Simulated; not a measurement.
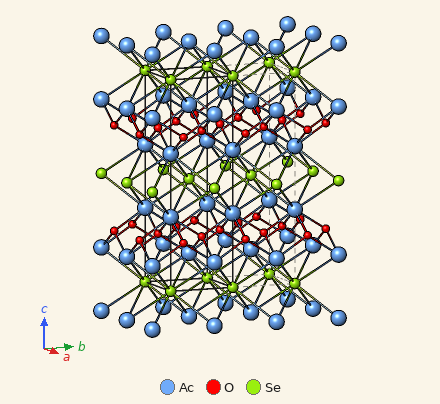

The compound is Ac₂SeO₂ (space group I4/mmm, No. 139), taken as the geometry relaxed in a fixed cell with the program, DFT PBEsol, scalar-relativistic, plane waves, PAW; the starting structure was generated, so it need not be a known form of this composition.

Bonds are taken as Ac–O below 2.7 Å and Ac–Se below 3.9 Å; no other contact counts. Atoms with one bond or none are removed and atoms with two bonds are replaced by edges, until no such atom is left.

### What kind of net remains, and which atoms are its nodes?

A trinodal (4,8,8)-connected, three-periodic net: O is a 4-connected node; Ac is an 8-connected node; Se is an 8-connected node, in the ratio 2:2:1.

### Is the net interpenetrated?

It is a single net, without interpenetration.

### Give the first five terms of the coordination sequence (nodes one, two, three … edges away).

O: 4, 20, 44, 118, 112; Ac: 8, 21, 65, 76, 173; Se: 8, 32, 42, 104, 122.

### How many nodes does the smallest cycle have?

Four.

Timing: the PBEsol relaxation behind this (5 atoms in its input) took 61 s (wall time) on 4 threads (processor not recorded). The program was a development build.
